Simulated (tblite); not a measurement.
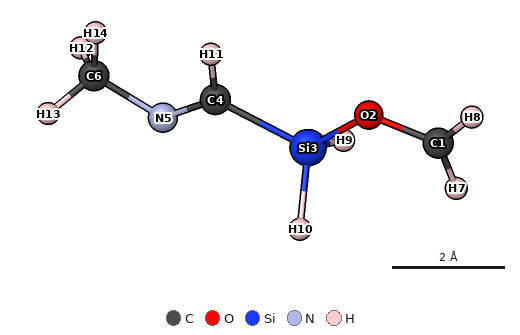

**Figure 1.** The structure as given in the input (ball-and-stick view, seen at a tilt; atoms are numbered from 1 in the order of the input). Bond lengths as drawn: C–H 1.08 to 1.11 Å, C–N 1.28 to 1.45 Å, C–O 1.34 Å, C–Si 1.87 Å, H–Si 1.49 Å and O–Si 1.67 Å.

## Geometry relaxation, with input and output: C3H8NOSi (part 1 of 3)

The run: geometry relaxation of C3H8NOSi, multiplicity 2. Method and program: GFN2-xTB geometry optimisation, gas phase (tblite 0.8.0).

It belongs to a series of runs on one base structure; here: H removed from sp3 C.

**What the program printed**
```
step      E/eV     max force
  0    -520.80876    1.733
  1    -520.86690    1.071
  2    -520.90832    0.517
  3    -520.92193    0.302
  4    -520.93732    0.267
  5    -520.94942    0.358
  6    -520.95984    0.307
  7    -520.96739    0.299
  8    -520.97532    0.253
  9    -520.98516    0.292
 10    -520.99701    0.297
 11    -521.00657    0.199
 12    -521.01186    0.161
 13    -521.01487    0.111
 14    -521.01756    0.135
 15    -521.02047    0.141
 16    -521.02309    0.115
 17    -521.02499    0.087
 18    -521.02642    0.106
 19    -521.02774    0.100
 20    -521.02893    0.092
 21    -521.02998    0.099
 22    -521.03105    0.088
 23    -521.03240    0.110
 24    -521.03410    0.114
 25    -521.03593    0.126
 26    -521.03762    0.121
 27    -521.03923    0.149
 28    -521.04093    0.151
 29    -521.04231    0.094
 30    -521.04304    0.064
 31    -521.04356    0.073
 32    -521.04430    0.107
 33    -521.04551    0.145
 34    -521.04722    0.133
 35    -521.04897    0.101
 36    -521.05036    0.088
 37    -521.05158    0.151
 38    -521.05329    0.198
 39    -521.05549    0.177
 40    -521.05707    0.089
 41    -521.05776    0.043
 42    -521.05804    0.067
 43    -521.05825    0.059
 44    -521.05842    0.040
 45    -521.05862    0.031
 46    -521.05869    0.029
 47    -521.05881    0.019
 48    -521.05887    0.014
 49    -521.05890    0.006
```

**Trajectory as extended XYZ (Å, eV, eV/Å), 50 frames, from step=0 to step=49**
```
14
Properties=species:S:1:pos:R:3:forces:R:3 step=0 energy=-520.80876
C    -3.4479    0.0573    0.2539    0.1180   0.0390   0.4970
O    -2.1397    0.0679    0.5580    0.3270  -0.0790  -0.7350
Si   -0.9652   -0.0217   -0.6319   -0.6270   0.0270  -0.8220
C     0.7784    0.0091    0.0420    0.2660  -0.1210  -0.3040
N     1.7891   -0.0566   -0.7352   -0.3270   0.1670   1.6940
C     3.0884   -0.0324   -0.0862   -0.0520  -0.1180  -0.2500
H    -3.7779    0.0083   -0.7753    0.0570   0.0220   0.4390
H    -4.1018    0.1210    1.1168    0.1000  -0.0310  -0.4750
H    -1.2206   -1.2609   -1.4210    0.0840   0.2480   0.2430
H    -1.2033    1.1281   -1.5538    0.0920  -0.2430   0.2560
H     0.8530    0.0617    1.1471    0.3890   0.0210  -0.2470
H     3.6431   -0.9430   -0.3396   -0.1400   0.1660  -0.1740
H     3.6614    0.8300   -0.4324   -0.0910  -0.0830  -0.2320
H     3.0425    0.0306    1.0062   -0.1980  -0.0150   0.1090
14
Properties=species:S:1:pos:R:3:forces:R:3 step=1 energy=-520.86690
C    -3.4462    0.0579    0.2610    0.2030   0.0110   0.0720
O    -2.1351    0.0668    0.5475    0.2770  -0.0610  -0.5300
Si   -0.9742   -0.0213   -0.6437   -0.1970   0.0120  -0.5500
C     0.7822    0.0074    0.0377   -0.9150  -0.0290   0.5560
N     1.7844   -0.0542   -0.7110    0.6180   0.0450   0.3240
C     3.0876   -0.0341   -0.0897   -0.0340   0.0210   0.1450
H    -3.7771    0.0086   -0.7690    0.0350   0.0220   0.4470
H    -4.1004    0.1205    1.1100   -0.0390  -0.0090  -0.1590
H    -1.2194   -1.2573   -1.4175    0.0520   0.1050   0.1260
H    -1.2020    1.1246   -1.5501    0.0590  -0.0940   0.1130
H     0.8586    0.0620    1.1435    0.2760   0.0190  -0.1340
H     3.6411   -0.9406   -0.3421   -0.1150   0.0600  -0.2080
H     3.6601    0.8288   -0.4357   -0.1160  -0.0790  -0.2330
H     3.0396    0.0304    1.0078   -0.1050  -0.0230   0.0320
14
Properties=species:S:1:pos:R:3:forces:R:3 step=2 energy=-520.90832
C    -3.4410    0.0585    0.2676    0.3000  -0.0070  -0.1580
O    -2.1262    0.0647    0.5294    0.0980  -0.0330  -0.2030
Si   -0.9846   -0.0208   -0.6630    0.2790  -0.0220  -0.2020
C     0.7671    0.0056    0.0454   -0.1550  -0.0290   0.0590
N     1.7931   -0.0516   -0.6870   -0.4040   0.0080  -0.0440
C     3.0864   -0.0349   -0.0895    0.0960   0.1220   0.4930
H    -3.7759    0.0093   -0.7557   -0.0440   0.0120   0.2500
H    -4.1001    0.1200    1.1019   -0.1130   0.0110   0.1440
H    -1.2175   -1.2527   -1.4125    0.0020  -0.1400  -0.0700
H    -1.1999    1.1203   -1.5453    0.0070   0.1630  -0.1280
H     0.8680    0.0626    1.1383    0.0780   0.0230   0.1890
H     3.6374   -0.9377   -0.3480   -0.0700  -0.0340  -0.2000
H     3.6569    0.8264   -0.4427   -0.1040  -0.0540  -0.1980
H     3.0355    0.0298    1.0095    0.0320  -0.0190   0.0710
14
Properties=species:S:1:pos:R:3:forces:R:3 step=3 energy=-520.92193
C    -3.4349    0.0585    0.2673    0.1000   0.0070   0.0720
O    -2.1223    0.0637    0.5212    0.1550  -0.0250  -0.1100
Si   -0.9834   -0.0210   -0.6717    0.2830  -0.0210  -0.1030
C     0.7615    0.0045    0.0477   -0.1200  -0.0070   0.1780
N     1.7883   -0.0507   -0.6800   -0.1570  -0.0060  -0.1600
C     3.0876   -0.0333   -0.0820   -0.0490   0.0380   0.1980
H    -3.7762    0.0097   -0.7481   -0.0880   0.0020   0.0550
H    -4.1017    0.1201    1.1017    0.0300   0.0030   0.0550
H    -1.2169   -1.2535   -1.4121   -0.0030  -0.1950  -0.1270
H    -1.1992    1.1215   -1.5458    0.0050   0.2080  -0.1850
H     0.8719    0.0631    1.1398   -0.0080   0.0190   0.2090
H     3.6353   -0.9374   -0.3527   -0.1060   0.0170  -0.1350
H     3.6544    0.8249   -0.4477   -0.1060  -0.0380  -0.1430
H     3.0348    0.0293    1.0112    0.0630  -0.0030   0.1970
14
Properties=species:S:1:pos:R:3:forces:R:3 step=4 energy=-520.93732
C    -3.4269    0.0590    0.2707   -0.0060   0.0090   0.0950
O    -2.1134    0.0618    0.5087    0.1210  -0.0130   0.0050
Si   -0.9769   -0.0216   -0.6846    0.1500  -0.0050  -0.0690
C     0.7530    0.0031    0.0546    0.1100   0.0140   0.1900
N     1.7807   -0.0495   -0.6736    0.0230  -0.0100  -0.0610
C     3.0868   -0.0314   -0.0715   -0.2060  -0.0420  -0.1650
H    -3.7786    0.0101   -0.7388   -0.0960  -0.0030  -0.0500
H    -4.1018    0.1200    1.1013    0.1460   0.0020   0.0630
H    -1.2162   -1.2586   -1.4144    0.0130  -0.1910  -0.1620
H    -1.1981    1.1273   -1.5504    0.0260   0.1790  -0.1970
H     0.8763    0.0642    1.1457   -0.1040   0.0100   0.1960
H     3.6301   -0.9361   -0.3609   -0.1470   0.0720  -0.0320
H     3.6491    0.8223   -0.4565   -0.1180  -0.0310  -0.0440
H     3.0352    0.0288    1.0183    0.0870   0.0100   0.2300
14
Properties=species:S:1:pos:R:3:forces:R:3 step=5 energy=-520.94942
C    -3.4191    0.0594    0.2741   -0.0710   0.0090   0.0950
O    -2.1038    0.0599    0.4977    0.0640  -0.0040   0.0560
Si   -0.9689   -0.0222   -0.6978    0.0110   0.0080  -0.0540
C     0.7481    0.0021    0.0639    0.1790   0.0300   0.1420
N     1.7739   -0.0487   -0.6680    0.1160  -0.0130   0.0550
C     3.0824   -0.0303   -0.0651   -0.2250  -0.0620  -0.2710
H    -3.7824    0.0105   -0.7307   -0.0790  -0.0060  -0.0980
H    -4.0995    0.1201    1.1029    0.2490   0.0000   0.0620
H    -1.2152   -1.2664   -1.4194    0.0420  -0.1220  -0.1560
H    -1.1966    1.1355   -1.5580    0.0570   0.0920  -0.1630
H     0.8783    0.0652    1.1545   -0.1520   0.0010   0.1670
H     3.6227   -0.9335   -0.3687   -0.1570   0.0770   0.0420
H     3.6421    0.8194   -0.4652   -0.1280  -0.0210   0.0380
H     3.0372    0.0285    1.0284    0.0940   0.0120   0.0860
14
Properties=species:S:1:pos:R:3:forces:R:3 step=6 energy=-520.95984
C    -3.4120    0.0599    0.2778   -0.0610   0.0030   0.0140
O    -2.0939    0.0580    0.4880   -0.0120   0.0030   0.0490
Si   -0.9609   -0.0226   -0.7116   -0.0890   0.0100  -0.0240
C     0.7461    0.0017    0.0749    0.1000   0.0380   0.0590
N     1.7686   -0.0482   -0.6618    0.1010  -0.0120   0.1410
C     3.0749   -0.0298   -0.0618   -0.1220  -0.0450  -0.2060
H    -3.7873    0.0108   -0.7241   -0.0400  -0.0050  -0.0760
H    -4.0928    0.1203    1.1062    0.2910   0.0010   0.0970
H    -1.2133   -1.2759   -1.4270    0.0760  -0.0140  -0.1240
H    -1.1939    1.1447   -1.5681    0.0890  -0.0200  -0.1070
H     0.8774    0.0663    1.1663   -0.1660  -0.0060   0.1140
H     3.6128   -0.9302   -0.3756   -0.1320   0.0310   0.0810
H     3.6328    0.8161   -0.4727   -0.1170   0.0080   0.0890
H     3.0409    0.0284    1.0381    0.0810   0.0080  -0.1070
14
Properties=species:S:1:pos:R:3:forces:R:3 step=7 energy=-520.96739
C    -3.4077    0.0603    0.2797   -0.0190  -0.0020  -0.0510
O    -2.0875    0.0568    0.4823   -0.0510   0.0050   0.0000
Si   -0.9561   -0.0228   -0.7213   -0.1150   0.0050   0.0090
C     0.7459    0.0022    0.0836   -0.0380   0.0360   0.0070
N     1.7658   -0.0481   -0.6559    0.0000  -0.0070   0.1490
C     3.0680   -0.0299   -0.0619    0.0110  -0.0120  -0.0620
H    -3.7915    0.0109   -0.7206   -0.0080  -0.0030  -0.0320
H    -4.0830    0.1204    1.1112    0.2710   0.0030   0.1270
H    -1.2105   -1.2829   -1.4348    0.0980   0.0770  -0.0860
H    -1.1903    1.1509   -1.5775    0.1070  -0.1040  -0.0580
H     0.8736    0.0669    1.1770   -0.1530  -0.0100   0.0500
H     3.6035   -0.9276   -0.3791   -0.0780  -0.0430   0.0710
H     3.6241    0.8141   -0.4764   -0.0820   0.0490   0.0860
H     3.0451    0.0284    1.0423    0.0580   0.0050  -0.2100
14
Properties=species:S:1:pos:R:3:forces:R:3 step=8 energy=-520.97532
C    -3.4040    0.0606    0.2803    0.0300  -0.0050  -0.0920
O    -2.0825    0.0557    0.4771   -0.0640   0.0060  -0.0650
Si   -0.9533   -0.0229   -0.7298   -0.0910  -0.0040   0.0360
C     0.7447    0.0036    0.0924   -0.1850   0.0260  -0.0160
N     1.7627   -0.0483   -0.6482   -0.1300   0.0010   0.1020
C     3.0617   -0.0303   -0.0632    0.1250   0.0200   0.0870
H    -3.7959    0.0109   -0.7184    0.0160   0.0000   0.0190
H    -4.0677    0.1207    1.1190    0.2070   0.0050   0.1460
H    -1.2058   -1.2882   -1.4445    0.1110   0.1550  -0.0480
H    -1.1846    1.1550   -1.5881    0.1140  -0.1690  -0.0140
H     0.8662    0.0673    1.1886   -0.1320  -0.0090  -0.0220
H     3.5929   -0.9263   -0.3809   -0.0040  -0.1250   0.0330
H     3.6141    0.8133   -0.4782   -0.0270   0.0970   0.0490
H     3.0506    0.0285    1.0423    0.0300   0.0030  -0.2150
14
Properties=species:S:1:pos:R:3:forces:R:3 step=9 energy=-520.98516
C    -3.3995    0.0609    0.2800    0.0620  -0.0070  -0.0890
O    -2.0775    0.0546    0.4698   -0.0540   0.0060  -0.1250
Si   -0.9517   -0.0231   -0.7392   -0.0290  -0.0140   0.0540
C     0.7400    0.0057    0.1034   -0.2910   0.0060  -0.0230
N     1.7569   -0.0485   -0.6371   -0.2330   0.0130   0.0210
C     3.0558   -0.0306   -0.0644    0.1770   0.0400   0.1810
H    -3.8010    0.0109   -0.7159    0.0280   0.0030   0.0680
H    -4.0442    0.1210    1.1314    0.1130   0.0050   0.1420
H    -1.1977   -1.2917   -1.4576    0.1140   0.2120  -0.0140
H    -1.1752    1.1566   -1.6016    0.1110  -0.2110   0.0190
H     0.8540    0.0676    1.2024   -0.1110  -0.0040  -0.0860
H     3.5799   -0.9271   -0.3823    0.0750  -0.1820  -0.0190
H     3.6013    0.8146   -0.4792    0.0380   0.1300  -0.0080
H     3.0581    0.0288    1.0388    0.0020   0.0040  -0.1200
14
Properties=species:S:1:pos:R:3:forces:R:3 step=10 energy=-520.99701
C    -3.3934    0.0612    0.2792    0.0550  -0.0040  -0.0260
O    -2.0715    0.0533    0.4579   -0.0300   0.0070  -0.1520
Si   -0.9507   -0.0237   -0.7505    0.0580  -0.0210   0.0530
C     0.7291    0.0086    0.1174   -0.2950  -0.0200  -0.0240
N     1.7460   -0.0485   -0.6216   -0.2430   0.0250  -0.0660
C     3.0504   -0.0309   -0.0646    0.1310   0.0360   0.1720
H    -3.8073    0.0110   -0.7118    0.0210   0.0060   0.1040
H    -4.0111    0.1216    1.1496    0.0060   0.0040   0.1000
H    -1.1849   -1.2920   -1.4749    0.1050   0.2270   0.0030
H    -1.1609    1.1544   -1.6188    0.0960  -0.2150   0.0320
H     0.8358    0.0679    1.2184   -0.1010   0.0050  -0.1220
H     3.5644   -0.9313   -0.3842    0.1270  -0.1700  -0.0630
H     3.5855    0.8186   -0.4806    0.0900   0.1150  -0.0630
H     3.0678    0.0294    1.0332   -0.0200   0.0050   0.0510
14
Properties=species:S:1:pos:R:3:forces:R:3 step=11 energy=-521.00657
C    -3.3876    0.0615    0.2793    0.0180   0.0000   0.0540
O    -2.0664    0.0522    0.4442   -0.0100   0.0090  -0.1120
Si   -0.9494   -0.0244   -0.7603    0.1090  -0.0190   0.0350
C     0.7149    0.0108    0.1295   -0.1580  -0.0380  -0.0260
N     1.7331   -0.0478   -0.6075   -0.1340   0.0280  -0.1070
C     3.0468   -0.0310   -0.0636    0.0180   0.0150   0.0790
H    -3.8126    0.0111   -0.7063   -0.0050   0.0070   0.1100
H    -3.9810    0.1220    1.1668   -0.0700   0.0020   0.0450
H    -1.1714   -1.2881   -1.4903    0.0880   0.1780  -0.0120
H    -1.1461    1.1483   -1.6334    0.0770  -0.1680   0.0090
H     0.8177    0.0682    1.2302   -0.1070   0.0120  -0.1050
H     3.5524   -0.9374   -0.3869    0.1120  -0.0680  -0.0660
H     3.5729    0.8241   -0.4829    0.0900   0.0380  -0.0750
H     3.0760    0.0300    1.0299   -0.0270   0.0040   0.1720
14
Properties=species:S:1:pos:R:3:forces:R:3 step=12 energy=-521.01186
C    -3.3843    0.0617    0.2808   -0.0140   0.0020   0.0870
O    -2.0637    0.0517    0.4344    0.0040   0.0120  -0.0430
Si   -0.9474   -0.0252   -0.7655    0.0870  -0.0090   0.0180
C     0.7046    0.0112    0.1354    0.0080  -0.0380  -0.0310
N     1.7242   -0.0468   -0.6005   -0.0040   0.0200  -0.0910
C     3.0448   -0.0309   -0.0622   -0.0580  -0.0010   0.0090
H    -3.8156    0.0113   -0.7011   -0.0340   0.0060   0.0920
H    -3.9656    0.1223    1.1766   -0.0950   0.0010   0.0210
H    -1.1623   -1.2822   -1.4989    0.0720   0.0980  -0.0470
H    -1.1365    1.1414   -1.6411    0.0630  -0.1000  -0.0310
H     0.8057    0.0687    1.2345   -0.1110   0.0130  -0.0590
H     3.5478   -0.9417   -0.3895    0.0590   0.0430  -0.0360
H     3.5676    0.8275   -0.4855    0.0530  -0.0460  -0.0470
H     3.0799    0.0304    1.0311   -0.0290  -0.0010   0.1580
14
Properties=species:S:1:pos:R:3:forces:R:3 step=13 energy=-521.01487
C    -3.3830    0.0618    0.2831   -0.0300   0.0030   0.0880
O    -2.0626    0.0518    0.4290    0.0110   0.0130   0.0130
Si   -0.9450   -0.0257   -0.7674    0.0310   0.0000   0.0050
C     0.6998    0.0105    0.1370    0.1000  -0.0280  -0.0380
N     1.7198   -0.0459   -0.5990    0.0820   0.0090  -0.0420
C     3.0433   -0.0309   -0.0610   -0.0660  -0.0050  -0.0140
H    -3.8175    0.0116   -0.6966   -0.0540   0.0050   0.0700
H    -3.9610    0.1225    1.1815   -0.0870   0.0010   0.0160
H    -1.1566   -1.2771   -1.5034    0.0610   0.0300  -0.0760
H    -1.1308    1.1358   -1.6448    0.0560  -0.0440  -0.0620
H     0.7982    0.0691    1.2347   -0.0980   0.0100  -0.0220
H     3.5473   -0.9429   -0.3914    0.0110   0.1050  -0.0040
H     3.5666    0.8282   -0.4876    0.0170  -0.0930  -0.0110
H     3.0808    0.0306    1.0344   -0.0350  -0.0050   0.0770
14
Properties=species:S:1:pos:R:3:forces:R:3 step=14 energy=-521.01756
C    -3.3824    0.0619    0.2866   -0.0350   0.0030   0.0740
O    -2.0617    0.0522    0.4249    0.0050   0.0120   0.0550
Si   -0.9422   -0.0261   -0.7684   -0.0290   0.0070  -0.0100
C     0.6977    0.0094    0.1372    0.1260  -0.0120  -0.0460
N     1.7176   -0.0450   -0.5992    0.1270  -0.0040   0.0170
C     3.0412   -0.0307   -0.0595   -0.0310  -0.0030  -0.0110
H    -3.8201    0.0119   -0.6914   -0.0650   0.0040   0.0540
H    -3.9596    0.1226    1.1858   -0.0630   0.0010   0.0150
H    -1.1508   -1.2721   -1.5085    0.0500  -0.0250  -0.0940
H    -1.1251    1.1302   -1.6489    0.0490   0.0030  -0.0840
H     0.7902    0.0697    1.2342   -0.0650   0.0030   0.0010
H     3.5475   -0.9419   -0.3931   -0.0200   0.1220   0.0250
H     3.5664    0.8269   -0.4895   -0.0060  -0.1020   0.0220
H     3.0807    0.0306    1.0386   -0.0430  -0.0080  -0.0180
14
Properties=species:S:1:pos:R:3:forces:R:3 step=15 energy=-521.02047
C    -3.3821    0.0621    0.2916   -0.0320   0.0020   0.0470
O    -2.0604    0.0528    0.4211   -0.0090   0.0100   0.0800
Si   -0.9393   -0.0265   -0.7701   -0.0780   0.0070  -0.0300
C     0.6970    0.0079    0.1370    0.0910   0.0060  -0.0480
N     1.7169   -0.0441   -0.5992    0.1230  -0.0170   0.0660
C     3.0384   -0.0305   -0.0575    0.0280   0.0040   0.0080
H    -3.8245    0.0123   -0.6842   -0.0660   0.0040   0.0470
H    -3.9584    0.1228    1.1918   -0.0340   0.0010   0.0170
H    -1.1428   -1.2672   -1.5168    0.0380  -0.0650  -0.0970
H    -1.1173    1.1241   -1.6559    0.0390   0.0430  -0.0930
H     0.7795    0.0704    1.2341   -0.0130  -0.0060   0.0050
H     3.5469   -0.9388   -0.3946   -0.0280   0.0880   0.0450
H     3.5657    0.8237   -0.4915   -0.0090  -0.0680   0.0460
H     3.0799    0.0304    1.0428   -0.0490  -0.0090  -0.0930
14
Properties=species:S:1:pos:R:3:forces:R:3 step=16 energy=-521.02309
C    -3.3820    0.0624    0.2973   -0.0210   0.0010   0.0200
O    -2.0591    0.0535    0.4182   -0.0240   0.0060   0.0710
Si   -0.9375   -0.0269   -0.7728   -0.0920   0.0020  -0.0450
C     0.6969    0.0068    0.1368    0.0150   0.0200  -0.0400
N     1.7176   -0.0436   -0.5976    0.0670  -0.0250   0.0730
C     3.0360   -0.0301   -0.0553    0.0760   0.0100   0.0300
H    -3.8305    0.0128   -0.6760   -0.0580   0.0030   0.0470
H    -3.9563    0.1231    1.1990   -0.0110   0.0010   0.0230
H    -1.1337   -1.2636   -1.5276    0.0230  -0.0780  -0.0810
H    -1.1082    1.1188   -1.6655    0.0260   0.0620  -0.0840
H     0.7678    0.0710    1.2350    0.0380  -0.0130  -0.0090
H     3.5453   -0.9347   -0.3955   -0.0060   0.0150   0.0490
H     3.5641    0.8198   -0.4927    0.0120  -0.0010   0.0510
H     3.0788    0.0301    1.0453   -0.0450  -0.0050  -0.1040
```

The GFN2-xTB geometry optimisation behind this (14 atoms in its input) took 0.27 s of wall time on one thread of Arm Neoverse V1, with a peak memory of 0.18 GiB. The host was shared with other jobs, which can slow a run.
